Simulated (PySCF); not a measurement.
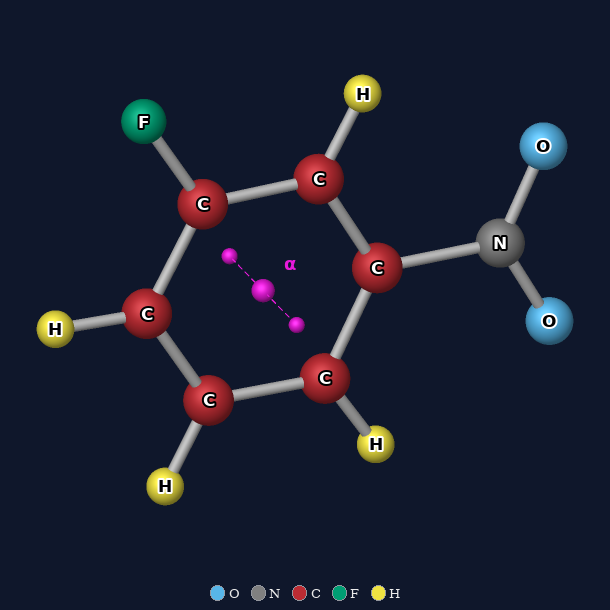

The small points mark where nucleus-independent chemical shifts (NICS) were computed: at the centre of each lettered ring and 1 Å above and below it. The geometry was computed by an optimisation with PBE0-D3(BJ)/def2-SVP. No frequency run is at hand to confirm it as a minimum. Properties computed with GIAO PBE0/pcSseg-1 NMR shielding, non-relativistic, IEF-PCM chloroform (PySCF 2.14.0).

Give NICS(0), NICS(1) and the out-of-plane component NICS(1)zz for each ring (means of the two sides).

```csv
ring,members,NICS(0),NICS(1),NICS(1)zz
α,C6,−11.0,−11.5,−27.1
```

Values in ppm.

What do the values say about the ring currents?

Answer. Ring α: diatropic, as in an aromatic ring. NICS is one index among several.

Run time: the PBE0/pcSseg-1 NMR shielding run behind this (14 atoms in its input) needed 79 s on one thread of Intel Xeon Platinum 8259CL, with a peak memory of 1.1 GiB. The host was shared with other jobs.
